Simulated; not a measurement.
## Electronic structure of BrGeHO (SMILES [OH][Ge][Br]) in real space

Input file:

```
crystal:
  periodic: [false, false, false]
  atoms:
    - {symbol: O, position_ang: [-0.884800, 0.569300, -0.516300]}
    - {symbol: Ge, position_ang: [-0.674200, -0.628600, 0.771400]}
    - {symbol: Br, position_ang: [1.688500, -0.856600, 0.675300]}
    - {symbol: H, position_ang: [-0.074000, 0.855700, -0.950600]}
basis:
  gaussian: {orbitals: def2-TZVPP}
hamiltonian: {xc: {name: revPBE, exx: 0.15}, pseudopotentials: {relativity: scalar}}
output: {forces: true, orbitals: {seedname: orbitals}}
```

Command:

```sh
dft run run.yaml --threads 1 --pin off --max-ram 2610MiB --events-out events.jsonl --progress --plain --runs-dir runs
```

Geometry: PBE0-D4/def2-TZVP.

Method: isolated molecule in a Gaussian basis; Kohn-Sham density functional theory, functional revPBE.

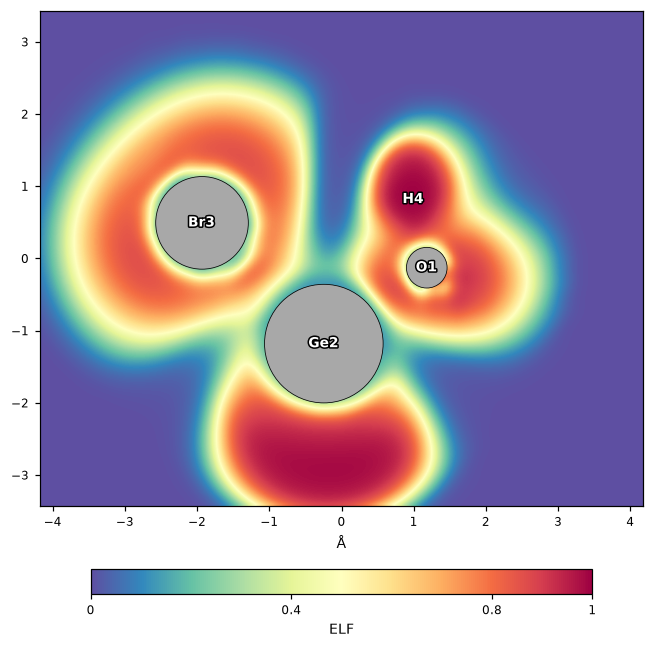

Figure 1. ELF on the molecular plane. Grey discs cover the atomic cores.

### What does the map show?

The plane passes through O, Ge, Br and H nuclei.
Ge–O (1.77 Å): the ELF peaks at about 0.85 in the valence shell of O, 0.5 Å from its nucleus, and is about 0.30 at the midpoint.
Ge–Br (2.38 Å): the ELF peaks at about 0.80 in the valence shell of Br, 1.0 Å from its nucleus, and is about 0.65 at the midpoint.
O–H (0.96 Å): the ELF climbs to about 1 towards the hydrogen, as it does in any bond to H: a covalent bond by its length.
The ELF also peaks beside O1 and Br3, away from the bonds: lone-pair regions.

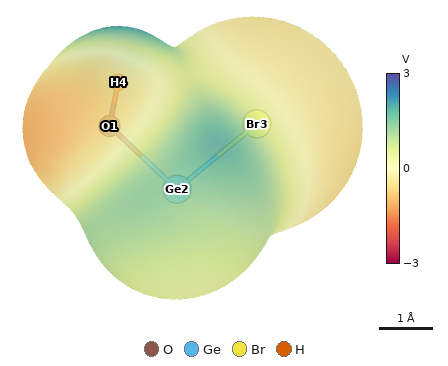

Figure 2. The molecular electrostatic potential painted on the density surface at 0.002 e/bohr³, seen at a tilt; red is negative and blue positive.

### Describe the electrostatic potential map.

The most negative region (about −1.1 V) lies over O1, the most positive (about +2.4 V) over H4. O1 is a likely acceptor of a hydrogen bond.

### What dipole moment does the calculation give?

Its dipole moment is 0.96 D.

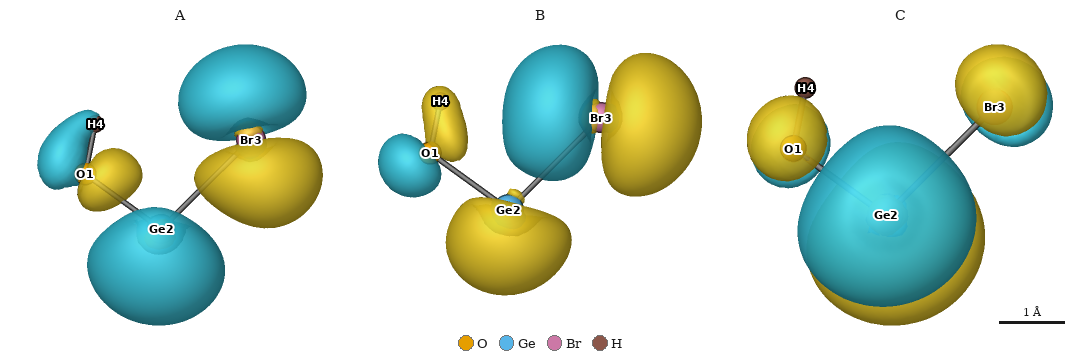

Figure 3. Three frontier orbitals at ±0.1 Å⁻³ᐟ² (yellow and cyan are the two phases), in no order.

### Order the three orbitals by energy and name them.

B is the HOMO−1 (−7.95 eV). By Hirshfeld shares it lies mainly on Br3 (about 70 %), Ge2 (about 20 %) and O1 (about 5 %); it is symmetric in the molecular plane (an in-plane orbital: σ, lone-pair or in-plane π type). A is the HOMO (−7.43 eV). Its weight (Hirshfeld) is mainly on Br3 (about 55 %), Ge2 (about 35 %) and O1 (about 10 %); it is symmetric in the molecular plane (an in-plane orbital: σ, lone-pair or in-plane π type). C is the LUMO (−2.66 eV). Its weight (Hirshfeld) is mainly on Ge2 (about 80 %), Br3 (about 10 %) and O1 (about 10 %); it changes sign across the molecular plane (π type).

### What is the HOMO–LUMO gap?

4.77 eV between the orbital energies.

Run time: the run behind this (4 atoms in its input) took 3 s of wall time on one thread of Intel Xeon 6975P-C (Granite Rapids). The host was shared, so the time is rough. The program was a development build.
